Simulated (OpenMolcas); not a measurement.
**SiNH4ClO (SMILES N[SiH](O)Cl): a chain of runs**

Aim: a single-point energy (HF/ANO-R0), then the energy (CASSCF(2,2)/ANO-R1), then the energy along one coordinate (CASPT2(2,2)/ANO-R1), then an energy scan (SC-NEVPT2(2,2)/ANO-R1), then the energy along one coordinate (MC-PDFT[tPBE](2,2)/ANO-R1) of SiNH4ClO. 

The calculation is run with OpenMolcas 26.06.

**1. The structure to begin with**

The species is SiNH4ClO (8 atoms), meant as a singlet with charge 0. SMILES: `N[SiH](O)Cl`. The shape is that of a PBE0-D4/def2-TZVP optimisation. This is one conformer, not always the lowest.

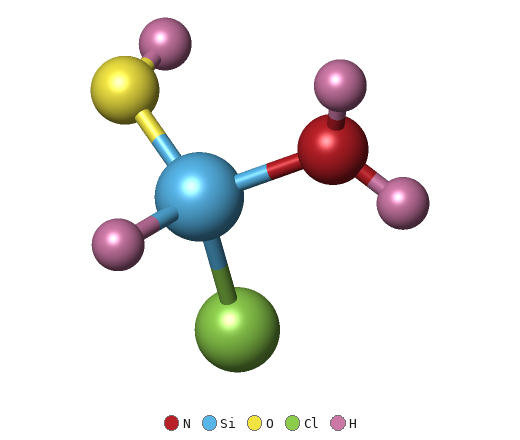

The structure, seen from a chosen angle (nitrogen red, silicon blue, oxygen yellow, chlorine green, hydrogen pink).

**2. The energy at HF/ANO-R0 (sfX2C) (run 1)**

mol.xyz

```xyz
8

N     -0.749800     0.885600    -0.289000
Si     0.524400    -0.226200    -0.115300
O      0.551300    -0.861300     1.386900
Cl     0.173100    -1.641600    -1.566900
H     -1.217200     0.998000    -1.172700
H     -0.806900     1.712400     0.283000
H      1.896700     0.277200    -0.308600
H     -0.279500    -1.201200     1.726700
```

step1.inp

```
>>> EXPORT MOLCAS_PRINT=2

&GATEWAY
  Coord
  mol.xyz
  Basis
  ANO-R0
  Group
  NoSym

&SEWARD

&SCF
  PrOrbitals
  0

&LOCALISATION
  Occupied
  Freeze
  Pipek-Mezey

&LOCALISATION
  FileOrb
  $Project.LocOrb
  Virtual
  Pipek-Mezey
```

Started as:

```sh
$ export MOLCAS_MEM=1860
$ pymolcas step1.inp > step1.log
```

Log:

```text
--- Start Module: gateway ---
[...]
--- Stop Module: gateway /rc=_RC_ALL_IS_WELL_ ---
[...]
      Basis functions           32
[...]
       Convergence after  11 Iterations
[...]
::    Total SCF energy                               -881.5687209473
[...]
      Total spin, S                                     0.0000000000
[...]
      Total electronic charge=   50.000000
      Total            charge=   -0.000000
[...]
      Dipole Moment (debye):
      Origin of the operator (angstrom)=    0.1921   -0.6528   -0.4058
                   X= -2.4900E+00               Y=  1.3600E+00               Z=  9.7942E-01           Total=  3.0015E+00
      Quadrupole Moment (debye*angstrom):
[...]
--- Start Module: localisation ---
[...]
--- Stop Module: localisation /rc=_RC_ALL_IS_WELL_ ---
--- Start Module: localisation ---
[...]
--- Stop Module: localisation /rc=_RC_ALL_IS_WELL_ ---
[...]
```

Run time: 4.8 s. Hardware: 1 thread of Intel Xeon Platinum 8259CL at 2.50GHz (Skylake/Cascade Lake), shared host; peak memory 0.38 GiB.

**3. A single-point energy at CASSCF(2,2)/ANO-R1 (sfX2C, RICD fitting) (run 2)**

mol.xyz is that of step 2.

step2.inp

```
* ClH4NOSi CASSCF

&GATEWAY
 Coord=mol.xyz
 Basis=ANO-R0
 Group=NoSym

&SEWARD

&RASSCF
 FileOrb=$CurrDir/step1.LocOrb
 Alter=2
 1 18 25
 1 26 31
 Spin=1
 Nactel=2 0 0
 Inactive=24
 Ras2=2
 OrbListing=Nothing
>>> COPY $Project.RunFile RUNFIL1
>>> COPY $Project.RasOrb INPORB

&GATEWAY
 Coord=mol.xyz
 Basis=ANO-R1
 Group=NoSym
 RICD

&SEWARD
>>> COPY $Project.RunFile RUNFIL2

&EXPBAS

&RASSCF
 FileOrb=$Project.ExpOrb
 Spin=1
 Nactel=2 0 0
 Inactive=24
 Ras2=2
 OrbListing=Nothing
 OrbAppear=Compact
```

Started as:

```sh
$ export MOLCAS_MEM=1860
$ pymolcas step2.inp > step2.log
```

Log:

```text
--- Start Module: gateway ---
[...]
--- Stop Module: gateway /rc=_RC_ALL_IS_WELL_ ---
[...]
      Basis functions           32
[...]
      Number of active orbitals                  2
[...]
      Spin quantum number                      0.0
[...]
      Active orbitals                            2
[...]
      Number of CSFs                             3
[...]
      Number of root(s) required                 1
[...]
      Convergence after 16 iterations
[...]
      printout of CI-coefficients larger than  0.05 for root  1
      energy=    -881.581336
      conf/sym  11     Coeff  Weight
             1  20   0.99555 0.99112
             3  02  -0.09426 0.00888
      Natural orbitals and occupation numbers for root  1
      sym 1:   1.982231   0.017769
      ************************************************************************************************************************
      *                                                    Final results                                                     *
[...]
::    RASSCF root number  1 Total energy:   -881.58133646
[...]
      Basis functions           84
[...]
--- Start Module: expbas ---
[...]
--- Stop Module: expbas /rc=_RC_ALL_IS_WELL_ ---
--- Start Module: rasscf ---
[...]
      Convergence after 22 iterations
[...]
      Natural orbitals and occupation numbers for root  1
      sym 1:   1.984874   0.015126
      ************************************************************************************************************************
      *                                                    Final results                                                     *
[...]
::    RASSCF root number  1 Total energy:   -882.39748016
[...]
      Total electronic charge=   50.000000
      Total            charge=   -0.000000
[...]
      Dipole Moment (debye):
      Origin of the operator (angstrom)=    0.1921   -0.6528   -0.4058
                   X= -1.7587E+00               Y=  2.0314E+00               Z=  5.2108E-01           Total=  2.7370E+00
      Quadrupole Moment (debye*angstrom):
[...]
--- Stop Module: rasscf /rc=_RC_ALL_IS_WELL_ ---
[...]
```

Wall time 18 s (1 thread of Intel Xeon Platinum 8259CL at 2.50GHz (Skylake/Cascade Lake), shared host); peak memory 0.38 GiB.

**4. An energy scan at CASPT2(2,2)/ANO-R1 (sfX2C, RICD fitting, ipea shift 0.25 Eh, pt2 variant SS) (run 3)**

step3.input

```
* ClH4NOSi CASPT2
>>> EXPORT MOLCAS_PRINT=2
>>> COPY $CurrDir/step2.RasOrb $Project.RasOrb
>>> ForEach K in (1, 2, 3, 4, 5, 6, 7, 8, 9)
&GATEWAY
Coord
$CurrDir/point$K.xyz
Basis
ANO-R1
Group
NoSym
RICD
&SEWARD
&RASSCF
FileOrb
$Project.RasOrb
Spin
1
Nactel
2 0 0
Inactive
24
Ras2
2
OrbListing
Nothing
OrbAppear
Compact
&CASPT2
Imaginary
0.2
Frozen
12
>>> EndDo
```

Started as:

```sh
$ export MOLCAS_MEM=1860
$ pymolcas step3.input > step3.log
```

Log:

```text
[...]
      Basis functions           84
[...]
      Number of active orbitals                  2
[...]
      Spin quantum number                      0.0
[...]
      Active orbitals                            2
[...]
      Number of CSFs                             3
[...]
      Number of root(s) required                 1
[...]
      Convergence after 18 iterations
[...]
      Natural orbitals and occupation numbers for root  1
      sym 1:   1.987334   0.012666
      ************************************************************************************************************************
      *                                                    Final results                                                     *
[...]
::    RASSCF root number  1 Total energy:   -882.37251465
[...]
::    CASPT2 Root  1     Total energy:   -882.95817098
[...]
      Convergence after 15 iterations
[...]
      Natural orbitals and occupation numbers for root  1
      sym 1:   1.984873   0.015127
      ************************************************************************************************************************
      *                                                    Final results                                                     *
[...]
      Convergence after 19 iterations
[...]
      Natural orbitals and occupation numbers for root  1
      sym 1:   1.635118   0.364882
      ************************************************************************************************************************
      *                                                    Final results                                                     *
[...]
      Convergence after 14 iterations
[...]
      Natural orbitals and occupation numbers for root  1
      sym 1:   1.201184   0.798816
      ************************************************************************************************************************
      *                                                    Final results                                                     *
[...]
      Convergence after 12 iterations
[...]
      Natural orbitals and occupation numbers for root  1
      sym 1:   1.064795   0.935205
      ************************************************************************************************************************
      *                                                    Final results                                                     *
[...]
::    RASSCF root number  1 Total energy:   -882.24076761
[...]
::    CASPT2 Root  1     Total energy:   -882.80295404
[...]
      Convergence after 12 iterations
[...]
::    RASSCF root number  1 Total energy:   -882.24107699
[...]
::    CASPT2 Root  1     Total energy:   -882.80261951
[...]
```

It took 1.8 min on 1 thread of Intel Xeon Platinum 8259CL at 2.50GHz (Skylake/Cascade Lake), shared host; peak memory 0.09 GiB.

The scan, from its lowest point:

```
Si2–N1 (Å)  energy (kJ/mol)
     1.530             65.4
     1.700              0.0
     1.870             29.7
     2.125            140.2
     2.465            302.2
     2.890            443.8
     3.400            474.4
     4.080            472.9
     5.100            473.8
```

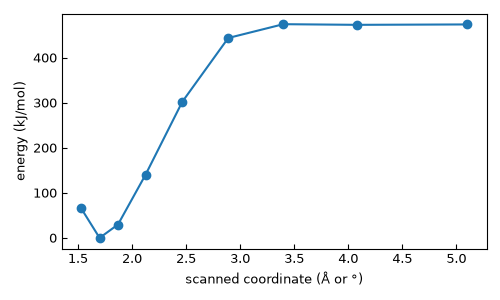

Energy along the scan.

**5. An energy scan at SC-NEVPT2(2,2)/ANO-R1 (sfX2C, RICD fitting, pt2 variant SC-NEVPT2) (run 4)**

step4.input

```
>>> COPY $CurrDir/step2.RasOrb $Project.RasOrb
>>> ForEach K in (1, 2, 3, 4, 5, 6, 7, 8, 9)
&gateway
coord
$CurrDir/point$K.xyz
basis
ANO-R1
group
NoSym
ricd
&seward
&rasscf
fileorb
$Project.RasOrb
spin
1
nactel
2 0 0
inactive
24
ras2
2
orblisting
Nothing
orbappear
Compact
&caspt2
sc-nevpt2
frozen
12
>>> EndDo
```

Started as:

```sh
$ export MOLCAS_MEM=1860
$ pymolcas step4.input > step4.log
```

Log:

```text
[...]
      Basis functions           84
[...]
      Number of active orbitals                  2
[...]
      Spin quantum number                      0.0
[...]
      Active orbitals                            2
[...]
      Number of CSFs                             3
[...]
      Number of root(s) required                 1
[...]
      Convergence after 18 iterations
[...]
      printout of CI-coefficients larger than  0.05 for root  1
      energy=    -882.372515
      conf/sym  11     Coeff  Weight
             1  20   0.99683 0.99367
             3  02  -0.07958 0.00633
      Natural orbitals and occupation numbers for root  1
      sym 1:   1.987334   0.012666
      ************************************************************************************************************************
      *                                                    Final results                                                     *
[...]
::    RASSCF root number  1 Total energy:   -882.37251465
[...]
      E2 (Variational):          -0.5834319739
[...]
::    SC-NEVPT2 Root  1     Total energy:   -882.95583577
[...]
      Convergence after 15 iterations
[...]
      Natural orbitals and occupation numbers for root  1
      sym 1:   1.984873   0.015127
      ************************************************************************************************************************
      *                                                    Final results                                                     *
[...]
      Convergence after 19 iterations
[...]
      Natural orbitals and occupation numbers for root  1
      sym 1:   1.635118   0.364882
      ************************************************************************************************************************
      *                                                    Final results                                                     *
[...]
      Convergence after 14 iterations
[...]
      Natural orbitals and occupation numbers for root  1
      sym 1:   1.201184   0.798816
      ************************************************************************************************************************
      *                                                    Final results                                                     *
[...]
      Convergence after 12 iterations
[...]
::    RASSCF root number  1 Total energy:   -882.24076761
[...]
::    SC-NEVPT2 Root  1     Total energy:   -882.79910069
[...]
      Convergence after 12 iterations
[...]
::    RASSCF root number  1 Total energy:   -882.24107699
[...]
      E2 (Variational):          -0.5578940842
[...]
      Reference weight:           0.84160
[...]
::    SC-NEVPT2 Root  1     Total energy:   -882.79897108
[...]
```

Run time: 1.9 min. Hardware: 1 thread of Intel Xeon Platinum 8259CL at 2.50GHz (Skylake/Cascade Lake), shared host; peak memory 0.09 GiB.

The scan, from its lowest point:

```
Si2–N1 (Å)  energy (kJ/mol)
     1.530             65.4
     1.700              0.0
     1.870             30.3
     2.125            139.4
     2.465            301.6
     2.890            448.6
     3.400            479.0
     4.080            476.9
     5.100            477.2
```

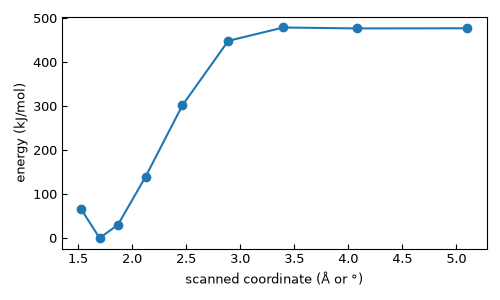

Energy along the scan.

**6. An energy scan at MC-PDFT[tPBE](2,2)/ANO-R1 (sfX2C, RICD fitting) (run 5)**

step5.inp

```
>>> COPY $CurrDir/step2.RasOrb $Project.RasOrb
>>> ForEach K in (1, 2, 3, 4, 5, 6, 7, 8, 9)

&GATEWAY
 COORD=$CurrDir/point$K.xyz
 BASIS=ANO-R1
 GROUP=NoSym
 RICD

&SEWARD

&RASSCF
 FILEORB=$Project.RasOrb
 SPIN=1
 NACTEL=2 0 0
 INACTIVE=24
 RAS2=2
 ORBLISTING=Nothing
 ORBAPPEAR=Compact

&MCPDFT
 KSDFT=T:PBE
>>> EndDo
```

Started as:

```sh
$ export MOLCAS_MEM=1860
$ pymolcas step5.inp > step5.log
```

Log:

```text
--- Start Module: gateway ---
[...]
      Basis functions           84
[...]
      Number of active orbitals                  2
[...]
      Spin quantum number                      0.0
[...]
      Active orbitals                            2
[...]
      Number of CSFs                             3
[...]
      Number of root(s) required                 1
[...]
      Convergence after 18 iterations
[...]
      printout of CI-coefficients larger than  0.05 for root  1
      energy=    -882.372515
      conf/sym  11     Coeff  Weight
             1  20   0.99683 0.99367
             3  02  -0.07958 0.00633
      Natural orbitals and occupation numbers for root  1
      sym 1:   1.987334   0.012666
      ************************************************************************************************************************
      *                                                    Final results                                                     *
[...]
::    RASSCF root number  1 Total energy:   -882.37251465
[...]
::    MCPDFT root number  1 Total energy:   -883.85011090
[...]
      Convergence after 15 iterations
[...]
      Natural orbitals and occupation numbers for root  1
      sym 1:   1.984873   0.015127
      ************************************************************************************************************************
      *                                                    Final results                                                     *
[...]
      Convergence after 19 iterations
[...]
      Natural orbitals and occupation numbers for root  1
      sym 1:   1.635118   0.364882
      ************************************************************************************************************************
      *                                                    Final results                                                     *
[...]
      Convergence after 14 iterations
[...]
      Natural orbitals and occupation numbers for root  1
      sym 1:   1.201184   0.798816
      ************************************************************************************************************************
      *                                                    Final results                                                     *
[...]
      Convergence after 12 iterations
[...]
::    RASSCF root number  1 Total energy:   -882.24076761
[...]
::    MCPDFT root number  1 Total energy:   -883.68604083
[...]
      Convergence after 12 iterations
[...]
::    RASSCF root number  1 Total energy:   -882.24107699
[...]
      Total electronic charge=   50.000000
      Total            charge=   -0.000000
[...]
::    MCPDFT root number  1 Total energy:   -883.68604737
[...]
```

It took 1.8 min on 1 thread of Intel Xeon Platinum 8259CL at 2.50GHz (Skylake/Cascade Lake), shared host; peak memory 0.09 GiB.

The scan, from its lowest point:

```
Si2–N1 (Å)  energy (kJ/mol)
     1.530             65.0
     1.700              0.0
     1.870             28.3
     2.125            135.0
     2.465            293.8
     2.890            449.1
     3.400            495.3
     4.080            495.8
     5.100            495.8
```

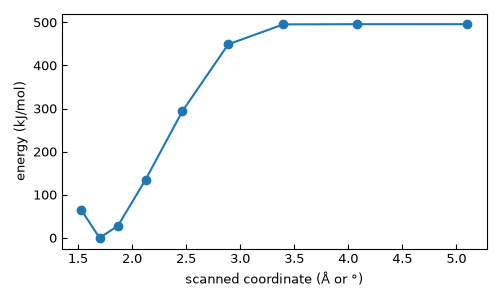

Energy along the scan.

**7. Results**

| quantity | value |
| --- | --- |
| run 1, HF/ANO-R0: total energy | -881.56872 Eh |
| run 1, HF/ANO-R0: dipole moment | 3.00 D |
| run 1, HF/ANO-R0: HOMO energy | -11.32 eV |
| run 1, HF/ANO-R0: LUMO energy | 4.89 eV |
| run 1, HF/ANO-R0: HOMO–LUMO gap | 16.20 eV |
| run 2, CASSCF(2,2)/ANO-R1: total energy | -882.39748 Eh |
| run 2, CASSCF(2,2)/ANO-R1: dipole moment (CASSCF density) | 2.74 D |
| run 3, CASPT2(2,2)/ANO-R1: lowest energy of the scan | -882.98309 Eh |
| run 4, SC-NEVPT2(2,2)/ANO-R1: lowest energy of the scan | -882.98073 Eh |
| run 5, MC-PDFT[tPBE](2,2)/ANO-R1: lowest energy of the scan | -883.87488 Eh |
